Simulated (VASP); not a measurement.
## TiO2 (Rutile): accuracy against cost in the SCF solver and PAW data sets

A convergence test on TiO2 (Rutile): the SCF solver and PAW data sets. The series runs use r2SCAN. The SCF solver tried: ALGO = Normal; ALGO = Fast; ALGO = VeryFast; ALGO = All; ALGO = Damped; AMIX = 0.1, BMIX = 0.01; AMIX = 0.8; IMIX = 1, AMIX = 0.2. The PAW data sets tried: minimal 64: Ti O; recommended 64: Ti_sv O; recommended 54: Ti_sv O; materialsproject 64: Ti_pv O; gw 64: Ti_sv_GW O_GW; hard 64: Ti_sv O_h; soft 64: Ti_sv O_s. The start is a cell from a database of measured crystal structures.

Main program and level: VASP 6.6.1; r2SCAN; plane waves and PAW (Ti_sv, O), in the first sound run; inputs show where later runs differ.

### 1. Set-up

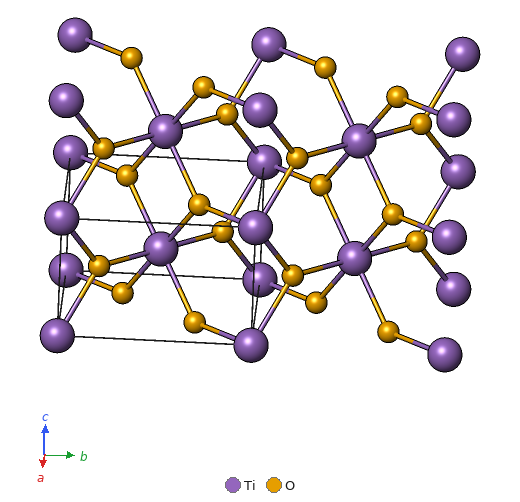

The cell as given, slightly off an axis (titanium purple, oxygen orange). 1×2×2 cells are drawn. Some periodic images of atoms are drawn too.

### 2. SCF solver: ALGO = Normal

All solvers should reach one answer; they differ in cycles and robustness. r2SCAN adds the kinetic-energy density, costs more than a GGA and is run with LASPH.

Input file INCAR:

```
SYSTEM = TiO2
PREC = Accurate
ENCUT = 520
EDIFF = 1E-06
NELM = 100
ISMEAR = -1
SIGMA = 0.05
LREAL = .FALSE.
ALGO = Normal
METAGGA = R2SCAN
LASPH = .TRUE.
NBANDS = 30
LORBIT = 11
LWAVE = .FALSE.
LCHARG = .FALSE.
KPAR = 4
ISIF = 2
```

Input file POSCAR:

```
TiO2
1.0
    4.5922000000      0.0000000000      0.0000000000
    0.0000000000      4.5922000000      0.0000000000
    0.0000000000      0.0000000000      2.9574000000
Ti O
2 4
Direct
    0.0000000000      0.0000000000      0.0000000000
    0.5000000000      0.5000000000      0.5000000000
    0.3049600000      0.3049600000      0.0000000000
    0.1950400000      0.8049600000      0.5000000000
    0.6950400000      0.6950400000      0.0000000000
    0.8049600000      0.1950400000      0.5000000000
```

Input file KPOINTS:

```
Automatic mesh
0
Gamma
5 5 8
0 0 0
```

PAW data sets: Ti_sv and O (PBE family, release 64).

Command:

```
> mpirun -np 4 vasp_std
```

What it wrote:

```text
[banner, memory and clock lines left out]
running    4 mpi-ranks, on    1 nodes
 distrk:  each k-point on    1 cores,    4 groups
 distr:  one band on    1 cores,    1 groups

 POSCAR found type information on POSCAR TiO
 POSCAR found :  2 types and       6 ions
|                                                                             |
|               ----> ADVICE to this user running VASP <----                  |
|                                                                             |
|     You enforced a specific xc type in the INCAR file but a different       |
|     [... a line on the potential file left out ...]
|     I HOPE YOU KNOW WHAT YOU ARE DOING!                                     |
|                                                                             |

 LDA part: xc-table for (None), standard interpolation
 POSCAR, INCAR and KPOINTS ok, starting setup
 FFT: planning ... GRIDC
 FFT: planning ... GRID_SOFT
 FFT: planning ... GRID
 WAVECAR not read
 entering main loop
       N       E                     dE             d eps       ncg     rms          rms(c)
DAV:   1     0.666447548464E+03    0.66645E+03   -0.24929E+04  1800   0.193E+03
DAV:   2     0.929204182501E+01   -0.65716E+03   -0.62383E+03  1932   0.571E+02
DAV:   3    -0.964017729508E+02   -0.10569E+03   -0.10422E+03  2740   0.212E+02
DAV:   4    -0.101735082865E+03   -0.53333E+01   -0.53264E+01  2498   0.461E+01
DAV:   5    -0.101950738790E+03   -0.21566E+00   -0.21562E+00  2466   0.776E+00    0.317E+01
DAV:   6    -0.688730128162E+02    0.33078E+02   -0.70937E+01  2272   0.102E+02    0.783E+00
DAV:   7    -0.696659045697E+02   -0.79289E+00   -0.48952E+00  2346   0.161E+01    0.596E+00
DAV:   8    -0.698050311856E+02   -0.13913E+00   -0.94417E-01  1926   0.791E+00    0.156E+00
DAV:   9    -0.697889518885E+02    0.16079E-01   -0.14197E-01  2310   0.289E+00    0.822E-01
DAV:  10    -0.697980121819E+02   -0.90603E-02   -0.91958E-02  2108   0.326E+00    0.772E-01
DAV:  11    -0.697932785908E+02    0.47336E-02   -0.32039E-02  2032   0.208E+00    0.101E-01
DAV:  12    -0.697934864873E+02   -0.20790E-03   -0.19995E-03  2272   0.370E-01    0.748E-02
DAV:  13    -0.697934228678E+02    0.63619E-04   -0.72985E-04  2488   0.192E-01    0.252E-02
DAV:  14    -0.697934147347E+02    0.81332E-05   -0.31527E-05  2082   0.445E-02    0.126E-02
DAV:  15    -0.697934138580E+02    0.87662E-06   -0.84107E-06  2270   0.279E-02
   1 F= -.69793414E+02 E0= -.69793414E+02  d E =-.310769E-10
```

The job ended after 24 s (4 MPI ranks of Intel Xeon 6975P-C (Granite Rapids), shared host; peak memory 0.76 GiB).

The logs omit lines about the potential files and the build; timing stands in the text.

Parts of OUTCAR (step 2):

```text
ion  position               nearest neighbor table
   1  0.000  0.000  0.000-   4 1.95   6 1.95   4 1.95   6 1.95   5 1.98   3 1.98
   2  0.500  0.500  0.500-   3 1.95   5 1.95   3 1.95   5 1.95   4 1.98   6 1.98
   3  0.305  0.305  0.000-   2 1.95   2 1.95   1 1.98
   4  0.195  0.805  0.500-   1 1.95   1 1.95   2 1.98
   5  0.695  0.695  0.000-   2 1.95   2 1.95   1 1.98
   6  0.805  0.195  0.500-   1 1.95   1 1.95   2 1.98

  LATTYP: Found a simple tetragonal cell.
 ALAT       =     4.5922000000
 C/A-ratio  =     0.6440050520

 Subroutine GETGRP returns: Found 16 space group operations
 (whereof  8 operations were pure point group operations)

The static configuration has the point symmetry D_2h.
 The point group associated with its full space group is D_4h.

 Found     30 irreducible k-points:

   k-points           NKPTS =     30   k-points in BZ     NKDIM =     30   number of bands    NBANDS=     30

   dimension x,y,z NGX =    36 NGY =   36 NGZ =   24
   dimension x,y,z NGXF=    72 NGYF=   72 NGZF=   48

   ENCUT  =  520.0 eV  38.22 Ry    6.18 a.u.   8.54  8.54  5.50*2*pi/ulx,y,z

   NELECT =      48.0000    total number of electrons

 k-points in reciprocal lattice and weights: Automatic mesh
   0.00000000  0.00000000  0.00000000       0.005
   0.20000000  0.00000000  0.00000000       0.020
   0.40000000  0.00000000  0.00000000       0.020
   0.20000000  0.20000000  0.00000000       0.020
   0.40000000  0.20000000  0.00000000       0.040
   0.40000000  0.40000000  0.00000000       0.020
   0.00000000  0.00000000  0.12500000       0.010
   0.20000000  0.00000000  0.12500000       0.040
   0.40000000  0.00000000  0.12500000       0.040
[...]
0.40000000  0.20000000  0.50000000       0.040
   0.40000000  0.40000000  0.50000000       0.020

 average (electrostatic) potential at core
       1 -80.8774       2 -80.8774       3 -72.9841       4 -72.9841       5 -72.9841
       6 -72.9841

 E-fermi :   5.5626

 k-point     1 :       0.0000    0.0000    0.0000
  band No.  band energies     occupation
    ...
     20       2.4667      2.00000
     21       3.7856      2.00000
     22       4.0682      2.00000
     23       4.0682      2.00000
     24       4.5524      2.00000
     25       6.7922      0.00000
     26       7.1290      0.00000
     27       7.3444      0.00000
     28       7.4341      0.00000
     29       7.4341      0.00000
    ...

 k-point     2 :       0.2000    0.0000    0.0000
  band No.  band energies     occupation
    ...
     20       2.5000      2.00000
     21       3.3974      2.00000
     22       3.5456      2.00000
     23       3.7791      2.00000
     24       4.3981      2.00000
     25       6.9999      0.00000
     26       7.3812      0.00000
     27       7.5875      0.00000
     28       7.6153      0.00000
     29       7.6404      0.00000
    ...

 k-point     3 :       0.4000    0.0000    0.0000
  band No.  band energies     occupation
    ...
     20       2.0370      2.00000
     21       2.6749      2.00000
     22       3.0653      2.00000
     23       3.6435      2.00000
     24       3.9856      2.00000
     25       7.3579      0.00000
     26       7.5446      0.00000
     27       7.8818      0.00000
     28       7.9349      0.00000
     29       8.1893      0.00000
    ...

  Total        0.5458098      0.5458098      0.5951827      0.0000000      0.0000000      0.0000000
  in kB       14.0216871     14.0216871     15.2900604      0.0000000      0.0000000      0.0000000
  external PRESSURE =      14.4444782 kB  Pullay stress =       0.0000000 kB

  energy-cutoff  :      520.00
  volume of cell :       62.37
      direct lattice vectors                 reciprocal lattice vectors
     4.592200000  0.000000000  0.000000000     0.217760550  0.000000000  0.000000000
     0.000000000  4.592200000  0.000000000     0.000000000  0.217760550  0.000000000
     0.000000000  0.000000000  2.957400000     0.000000000  0.000000000  0.338134848

 POSITION                                       TOTAL-FORCE (eV/Angst)
 -----------------------------------------------------------------------------------
      0.00000      0.00000      0.00000         0.000000     -0.000000      0.000000
      2.29610      2.29610      1.47870         0.000000     -0.000000      0.000000
      1.40044      1.40044      0.00000        -0.059676     -0.059676      0.000000
      0.89566      3.69654      1.47870         0.059676     -0.059676      0.000000
      3.19176      3.19176      0.00000         0.059676      0.059676     -0.000000
      3.69654      0.89566      1.47870        -0.059676      0.059676     -0.000000
 -----------------------------------------------------------------------------------
    total drift:                                0.000000      0.000000     -0.000000

  FREE ENERGIE OF THE ION-ELECTRON SYSTEM (eV)
  ---------------------------------------------------
  free  energy   TOTEN  =       -69.7934138580 eV

  energy  without entropy=      -69.7934138580  energy(sigma->0) =      -69.79341386

 total charge
# of ion       s       p       d       tot
------------------------------------------
    1        2.218   6.303   1.646  10.167
    2        2.218   6.303   1.646  10.167
    3        1.577   3.533   0.000   5.110
    4        1.577   3.533   0.000   5.110
    5        1.577   3.533   0.000   5.110
    6        1.577   3.533   0.000   5.110
--------------------------------------------------
tot         10.745  26.737   3.293  40.775

[... 3 further parts left out ...]
```

This run has no spin polarisation, although Ti can carry a moment. The gap is read on the k-mesh alone, so it is an upper bound where the band edges lie off the mesh. The PAW data sets were made with PBE, which is usual practice but a small mismatch for other functionals.

Numbers from this step:

```yaml
electronic_steps: 15
electrons: 48
bands: 30
irreducible_k_points: 30
symmetry_operations: 16
free_energy_toten: -69.7934 eV
fermi_energy: 5.563 eV
pressure: 1.444 GPa
metallic: no
valence_top_at_k: 0, 0, 0
conduction_bottom_at_k: 0, 0, 0
least_direct_gap_at_k: 0, 0, 0
gap_on_the_k_mesh: 2.240 eV
least_direct_gap_on_the_k_mesh: 2.240 eV
```

The series starts at -11.6322 eV an atom and 1.44 GPa, after 15 cycles in 24 s.

### 3. SCF solver: ALGO = Fast

Changes to INCAR since step 2:

```diff
@@ -8,3 +8,3 @@
 LREAL = .FALSE.
-ALGO = Normal
+ALGO = Fast
 METAGGA = R2SCAN
```

POSCAR is that of step 2.

KPOINTS is that of step 2.

Command:

```
> mpirun -np 4 vasp_std
```

What it wrote:

```text
[banner, memory and clock lines left out]
running    4 mpi-ranks, on    1 nodes
[...]
[... a notice as in an earlier step ...]

 LDA part: xc-table for (None), standard interpolation
 POSCAR, INCAR and KPOINTS ok, starting setup
[...]
entering main loop
       N       E                     dE             d eps       ncg     rms          rms(c)
[... 5 cycles as in an earlier step ...]
RMM:   6    -0.684733532023E+02    0.33477E+02   -0.66508E+01  2352   0.609E+01    0.630E+00
RMM:   7    -0.697436304936E+02   -0.12703E+01   -0.10349E+01  2557   0.162E+01    0.613E+00
RMM:   8    -0.697365075624E+02    0.71229E-02   -0.15567E+00  2614   0.857E+00    0.397E+00
RMM:   9    -0.697671496001E+02   -0.30642E-01   -0.81755E-01  2558   0.678E+00    0.162E+00
[...]
RMM:  23    -0.697934090333E+02   -0.37901E-05   -0.21188E-05  2538   0.225E-02    0.696E-03
RMM:  24    -0.697934104149E+02   -0.13816E-05   -0.98513E-06  1905   0.138E-02    0.478E-03
RMM:  25    -0.697934113126E+02   -0.89779E-06   -0.75672E-06  1976   0.120E-02
   1 F= -.69793411E+02 E0= -.69793411E+02  d E =-.499321E-10
```

Wall time 52 s (4 MPI ranks); peak memory 0.79 GiB; 3.4 min of CPU time.

OUTCAR, selected parts (step 3):

```text
  Total        0.5355129      0.5355129      0.5865864      0.0000000      0.0000000      0.0000000
  in kB       13.7571634     13.7571634     15.0692252      0.0000000      0.0000000      0.0000000
  external PRESSURE =      14.1945174 kB  Pullay stress =       0.0000000 kB

 POSITION                                       TOTAL-FORCE (eV/Angst)
 -----------------------------------------------------------------------------------
      0.00000      0.00000      0.00000         0.000000      0.000000     -0.000000
      2.29610      2.29610      1.47870         0.000000      0.000000     -0.000000
      1.40044      1.40044      0.00000        -0.059871     -0.059871     -0.000000
      0.89566      3.69654      1.47870         0.059871     -0.059871     -0.000000
      3.19176      3.19176      0.00000         0.059871      0.059871      0.000000
      3.69654      0.89566      1.47870        -0.059871      0.059871      0.000000
 -----------------------------------------------------------------------------------
    total drift:                                0.000000      0.000000     -0.000000

  FREE ENERGIE OF THE ION-ELECTRON SYSTEM (eV)
  ---------------------------------------------------
  free  energy   TOTEN  =       -69.7934113126 eV

  energy  without entropy=      -69.7934113126  energy(sigma->0) =      -69.79341131

[... 2 parts as in an earlier step ...]

[... 1 further part left out ...]
[key lines of the parts left out:]
E-fermi :   5.5365
```

Against the first of the series the energy stays within 0.01 meV an atom; the pressure moves by -0.02 GPa, after 25 cycles in 52 s.

### 4. SCF solver: ALGO = VeryFast

Changes to INCAR since step 3:

```diff
@@ -8,3 +8,3 @@
 LREAL = .FALSE.
-ALGO = Fast
+ALGO = VeryFast
 METAGGA = R2SCAN
```

POSCAR is that of step 3.

KPOINTS is that of step 3.

Command:

```
> mpirun -np 4 vasp_std
```

What it wrote:

```text
[... set-up lines as in an earlier step ...]
 entering main loop
       N       E                     dE             d eps       ncg     rms          rms(c)
RMM:   1     0.134311314883E+03    0.13431E+03   -0.27341E+04   900   0.174E+03
RMM:   2     0.238573616911E+02   -0.11045E+03   -0.62330E+03   900   0.447E+02
RMM:   3    -0.186579050174E+02   -0.42515E+02   -0.13199E+03   900   0.208E+02
RMM:   4    -0.737776910580E+02   -0.55120E+02   -0.56732E+02   900   0.162E+02
[...]
RMM:  32    -0.697934106210E+02   -0.10254E-05   -0.16530E-05  2332   0.182E-02    0.915E-04
RMM:  33    -0.697934113972E+02   -0.77627E-06   -0.10881E-05  2112   0.154E-02    0.272E-04
RMM:  34    -0.697934118470E+02   -0.44979E-06   -0.67983E-06  2060   0.137E-02
   1 F= -.69793412E+02 E0= -.69793412E+02  d E =-.180262E-10
```

Run time: 68 s. Hardware: 4 MPI ranks; peak memory 0.78 GiB.

Parts of OUTCAR (step 4):

```text
  Total        0.5455408      0.5455408      0.5960360      0.0000000      0.0000000      0.0000000
  in kB       14.0147765     14.0147765     15.3119810      0.0000000      0.0000000      0.0000000
  external PRESSURE =      14.4471780 kB  Pullay stress =       0.0000000 kB

 POSITION                                       TOTAL-FORCE (eV/Angst)
 -----------------------------------------------------------------------------------
      0.00000      0.00000      0.00000         0.000000      0.000000      0.000000
      2.29610      2.29610      1.47870         0.000000      0.000000      0.000000
      1.40044      1.40044      0.00000        -0.059883     -0.059883     -0.000000
      0.89566      3.69654      1.47870         0.059883     -0.059883      0.000000
      3.19176      3.19176      0.00000         0.059883      0.059883      0.000000
      3.69654      0.89566      1.47870        -0.059883      0.059883      0.000000
 -----------------------------------------------------------------------------------
    total drift:                                0.000000      0.000000     -0.000000

  FREE ENERGIE OF THE ION-ELECTRON SYSTEM (eV)
  ---------------------------------------------------
  free  energy   TOTEN  =       -69.7934118470 eV

  energy  without entropy=      -69.7934118470  energy(sigma->0) =      -69.79341185

[... 2 parts as in an earlier step ...]

[... 1 further part left out ...]
[key lines of the parts left out:]
E-fermi :   5.5961
```

Against the first of the series the energy stays within 0.01 meV an atom and the pressure within 0.01 GPa, after 34 cycles in 68 s.

### 5. SCF solver: ALGO = All

Changes to INCAR since step 4:

```diff
@@ -8,3 +8,3 @@
 LREAL = .FALSE.
-ALGO = VeryFast
+ALGO = All
 METAGGA = R2SCAN
```

POSCAR is that of step 4.

KPOINTS is that of step 4.

Command:

```
> mpirun -np 4 vasp_std
```

What it wrote:

```text
[... set-up lines as in an earlier step ...]
 entering main loop
       N       E                     dE             d eps       ncg     rms           ort
DAV:   1     0.666447548464E+03    0.66645E+03   -0.26339E+04   900   0.200E+03
DAV:   2     0.929204182501E+01   -0.65716E+03   -0.62383E+03   900   0.571E+02
DAV:   3    -0.964017729508E+02   -0.10569E+03   -0.10422E+03   900   0.212E+02
DAV:   4    -0.101735082865E+03   -0.53333E+01   -0.53264E+01   900   0.461E+01
DAV:   5    -0.101950738790E+03   -0.21566E+00   -0.21562E+00   900   0.776E+00
SDA:   6    -0.387494713987E+02    0.63201E+02   -0.21562E+00   900   0.175E+03   0.000E+00
 gam= 0.000 g(H,U,f)=  0.161E+03 0.140E+02 0.209E-11 ort(H,U,f) = 0.000E+00 0.000E+00 0.000E+00
 gam= 0.000 trial= 0.400  step=  0.2705 mean=  0.4000
CGA:   7    -0.623748428172E+02   -0.23625E+02   -0.23610E+02   900   0.194E+02  -0.290E+00
 gam= 0.111 g(H,U,f)=  0.163E+02 0.305E+01 0.263E-09 ort(H,U,f) =-0.893E+01 0.864E+01 0.730E-09
 gam= 0.111 trial= 0.387  step=  0.5158 mean=  0.3870
[...]
gam= 0.403 trial= 0.443  step=  1.0041 mean=  0.4427
SDA:  24    -0.697934108265E+02   -0.16639E-05   -0.38328E-05   900   0.118E-04  -0.772E-05
 gam= 0.000 g(H,U,f)=  0.114E-04 0.392E-06 0.486E-17 ort(H,U,f) =-0.732E-05-0.405E-06-0.171E-17
 gam= 0.000 trial= 0.499  step=  0.4098 mean=  0.4988
CGA:  25    -0.697934131334E+02   -0.23069E-05   -0.24154E-05   900   0.162E-05   0.243E-05
 gam= 0.137 g(H,U,f)=  0.150E-05 0.123E-06 0.305E-16 ort(H,U,f) = 0.264E-05-0.202E-06 0.927E-17
 gam= 0.137 trial= 0.490  step=  0.5492 mean=  0.4899
CGA:  26    -0.697934136761E+02   -0.54270E-06   -0.53692E-06   900   0.306E-06   0.191E-06
 gam= 0.189 g(H,U,f)=  0.291E-06 0.149E-07 0.125E-16 ort(H,U,f) = 0.158E-06 0.330E-07 0.185E-16
 gam= 0.189 trial= 0.496  step= 15.6964 mean=  0.4958
  continued last = 1.673  step=  1.0569 harm= 15.6951 4th-ord=  1.0569
  continued last = 1.116  step=  0.9036 harm=  0.9414 4th-ord=  0.9036
  continued last = 0.744  step=  0.9482 harm=  0.9409 4th-ord=  0.9408 spline=  0.9482
  steps along line     -0.49585E-04   0.49585E-04   0.49585E+00   0.16735E+01   0.11157E+01   0.74377E+00
  energies along line   0.16938E-10  -0.16938E-10  -0.16670E-06  -0.84970E-07  -0.20746E-06  -0.20545E-06
 final diagonalization occupied
   1 F= -.69793414E+02 E0= -.69793414E+02  d E =-.123777E-10
```

It took 51 s on 4 MPI ranks; peak memory 0.95 GiB; 3.3 min of CPU time.

Parts of OUTCAR (step 5):

```text
  Total        0.5539506      0.5539506      0.6037884      0.0000000      0.0000000      0.0000000
  in kB       14.2308208     14.2308208     15.5111386      0.0000000      0.0000000      0.0000000
  external PRESSURE =      14.6575934 kB  Pullay stress =       0.0000000 kB

 POSITION                                       TOTAL-FORCE (eV/Angst)
 -----------------------------------------------------------------------------------
      0.00000      0.00000      0.00000        -0.000000      0.000000     -0.000000
      2.29610      2.29610      1.47870        -0.000000      0.000000     -0.000000
      1.40044      1.40044      0.00000        -0.059607     -0.059607      0.000000
      0.89566      3.69654      1.47870         0.059607     -0.059607      0.000000
      3.19176      3.19176      0.00000         0.059607      0.059607     -0.000000
      3.69654      0.89566      1.47870        -0.059607      0.059607     -0.000000
 -----------------------------------------------------------------------------------
    total drift:                                0.000000      0.000000     -0.000000

  FREE ENERGIE OF THE ION-ELECTRON SYSTEM (eV)
  ---------------------------------------------------
  free  energy   TOTEN  =       -69.7934136761 eV

  energy  without entropy=      -69.7934136761  energy(sigma->0) =      -69.79341368

[... 2 parts as in an earlier step ...]

[... 1 further part left out ...]
[key lines of the parts left out:]
E-fermi :   5.6531
```

Against the first of the series the energy stays within 0.01 meV an atom; the pressure moves by +0.02 GPa, after 26 cycles in 51 s.

(Continued in part 2 of 3.)

[Lines on the potential files, build, host, timing and source positions are cut from VASP's logs without a mark.]

[Logs are printed without paths, hosts, clocks, repeated set-up lines and the standing remarks that a program may print on its own settings, such as how far it seeks lower states.]

[Hosts, paths, dates, database ids (printed as entryN), source tags and the programs' standing remarks are cut or masked in the printed files.]

[A measured line is paired with the nearest computed mode of its activity, which favours agreement.]

[In band tables of VASP the shares of atoms and orbitals are scaled to a sum of 1 inside the atoms' spheres.]
